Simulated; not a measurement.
# Calculations on BH$_{3}$OClF

## 1. Relaxation

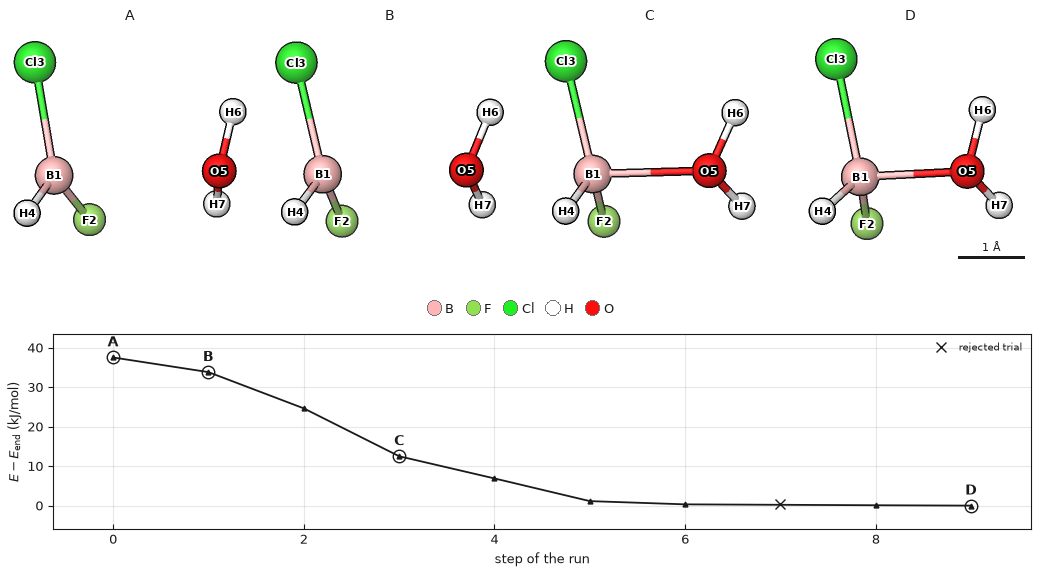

Frames of a relaxation of BH3OClF, marked on the history of the run. A ball-and-stick model, seen at a tilt.

The run was meant to prepare an end point of a later path (reaction) calculation, from a guessed geometry; whether the relaxed structure still is that end point isn't judged here.

All numbers below come from an electronic-structure code, RKS PBE0-D4/def2-SVP. (no spin polarisation; force threshold 0.03 eV/Å; at most 50 steps)

> Describe the path.

The atom that moves furthest after the best rigid fit is O5 (0.51 Å). By element the largest moves are O 0.51 Å, H 0.46 Å, B 0.41 Å, Cl 0.33 Å, F 0.10 Å. Among the contacts that change: B1–O5 2.601 → 1.691 Å, B1–Cl3 1.755 → 1.838 Å, B1–F2 1.324 → 1.360 Å, O5–H7 0.983 → 0.971 Å. New bonds form, among them: B1–O5 (2.60 → 1.69 Å). Among the angles between lasting bonds that change: Cl3–B1–H4 121.1° → 115.5°, F2–B1–Cl3 117.6° → 113.9°, H6–O5–H7 103.2° → 106.7°. The energy falls by 37.5 kJ/mol in 8 accepted moves (9 points after the start). Largest force component: 0.77 eV/Å at the start, 0.02 eV/Å at the end. The line search rejected the trial step at point 7 of the run, counted from 0. Cost: 35 s on 1 thread of Arm Neoverse V1 (shared host), peak memory 0.15 GiB. From step 0 to 1: O5 moves most (0.20 Å), energy −3.71 kJ/mol. From step 1 to 3: O5 moves most (0.28 Å), energy −21.3 kJ/mol. From step 3 to 9: H6 moves most (0.20 Å), energy −12.5 kJ/mol.

```csv
step,"E − E(0), kJ/mol","largest force component, eV/Å",note
0,0.00,0.7720,
1,-3.71,1.7850,
2,-12.89,2.1206,
3,-25.02,1.6249,
4,-30.64,0.9744,
5,-36.39,0.2562,
6,-37.21,0.1080,
7,-37.16,0.1996,rejected
8,-37.43,0.0342,
9,-37.53,0.0203,
```

## 2. Relaxation

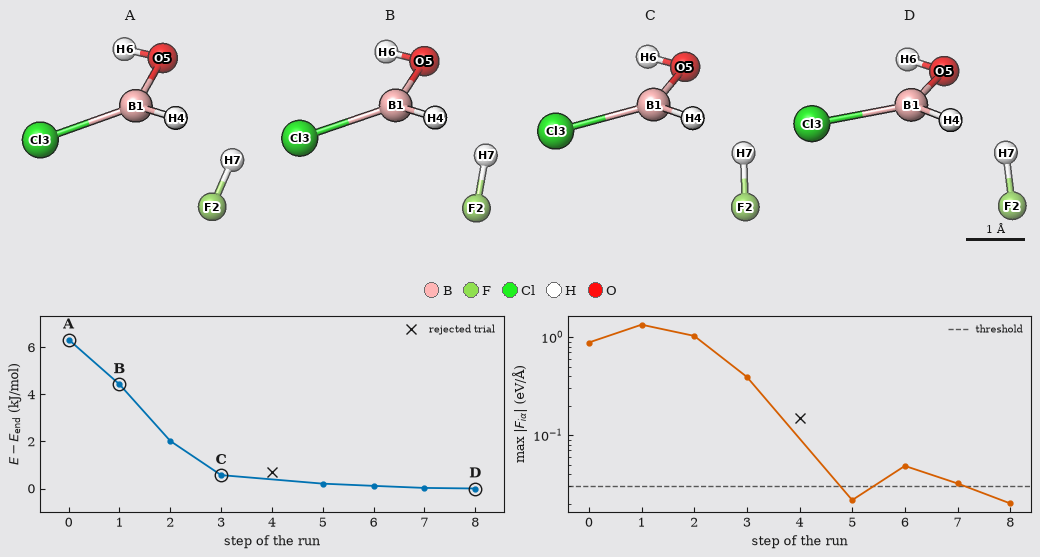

Frames of a relaxation of BH3OClF, marked on the history of the run. A ball-and-stick model, seen from a free direction.

The run was meant to prepare an end point of a later path (reaction) calculation, from a guessed geometry; whether the relaxed structure still is that end point isn't judged here.

Method: RKS PBE0-D4/def2-SVP. (no spin polarisation; force threshold 0.03 eV/Å; at most 50 steps)

Q: Describe the path.

A: F2 moves most after the best rigid fit: 0.43 Å. Largest moves by element: F 0.43 Å, Cl 0.35 Å, O 0.23 Å, H 0.19 Å, B 0.10 Å. Near-neighbour distances that change, for instance: B1–O5 1.378 → 1.355 Å, F2–H7 0.925 → 0.930 Å, B1–Cl3 1.762 → 1.758 Å. Over 7 accepted moves (8 points after the start) the energy falls by 6.33 kJ/mol. The largest force component goes from 0.88 to 0.02 eV/Å. The line search rejected the trial step at point 4 of the run, counted from 0. The forces were under the threshold at step 5 (counted from 0), but the run went on from there. From step 0 to 1: H7 moves most (0.14 Å), energy −1.90 kJ/mol. From step 1 to 3: F2 moves most (0.20 Å), energy −3.86 kJ/mol. From step 3 to 8: Cl3 moves most (0.16 Å), energy −0.57 kJ/mol.

```csv
step,"E − E(0), kJ/mol","largest force component, eV/Å",note
0,0.00,0.8810,
1,-1.90,1.3395,
2,-4.31,1.0291,
3,-5.76,0.3928,
4,-5.61,0.1510,rejected
5,-6.13,0.0217,
6,-6.22,0.0485,
7,-6.31,0.0321,
8,-6.33,0.0201,
```

Limits of the set-up: the start holds two separate molecules, 2.2 Å apart at their closest, whose relative position is a soft coordinate.

## 3. Path

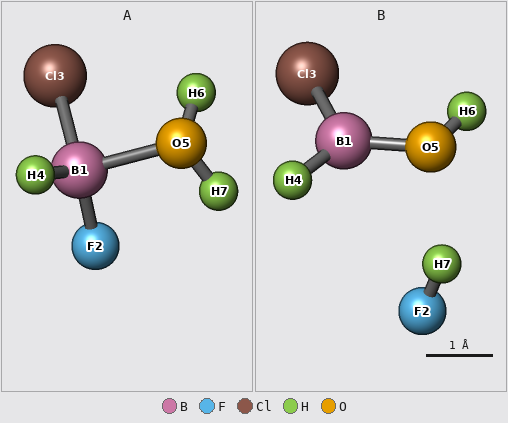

The two relaxed end points of a path for BH₃OClF. The picture is a ball-and-stick view, seen at a tilt.

Computed with an electronic-structure code, RKS PBE0-D4/def2-SVP.

Settings: 5 movable images; climbing image; force threshold 0.05 eV/Å; iteration limit 60.

Start:
```xyz
7

B     0.0226    0.0537    0.1535
F    -0.1332   -0.6932    1.2795
Cl    1.6258   -0.2169   -0.7044
H    -0.9370    0.1802   -0.5668
O     0.2874    1.5869    0.8168
H     1.2311    1.7484    0.6392
H     0.2006    1.4671    1.7761
```

End:
```xyz
7

B     0.2607    0.5100   -0.3699
F    -0.3141   -0.2198    2.4046
Cl    1.6708   -0.1877   -1.1533
H    -0.8414    0.1210   -0.6339
O     0.4098    1.5188    0.5218
H     1.3322    1.7819    0.6456
H    -0.2209    0.6020    1.9790
```

What barrier does the band find between them, and by what path?

The highest point, image 3, lies 92.5 kJ/mol above the start and 50.9 kJ/mol above the end; the end is at +41.5 kJ/mol relative to the start. Breaking: B1–F2 (1.36 → 1.66 at the top → 2.93 Å), O5–H7 (0.97 → 1.30 at the top → 1.83 Å). Forming: F2–H7 (2.24 → 1.10 at the top → 0.93 Å). The band converged in 13 iterations, with a climbing image at the top. At the top, the vibrational analysis gives one imaginary mode (881i cm⁻¹), as a transition state must have.

Energies of the converged images:

| image | path (Å) | E (kJ/mol) |
| --- | --- | --- |
| 0 | 0.00 | 0.0 |
| 1 | 0.33 | 8.9 |
| 2 | 0.66 | 49.1 |
| 3 | 1.00 | 92.5 |
| 4 | 1.47 | 59.0 |
| 5 | 1.94 | 43.4 |
| 6 | 2.42 | 41.5 |

The geometry at the top of the path:

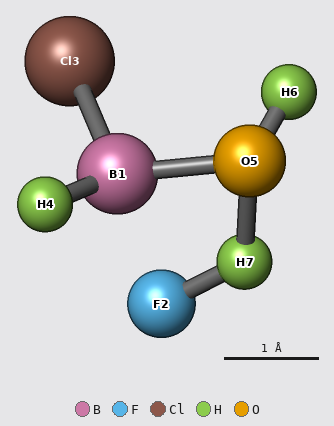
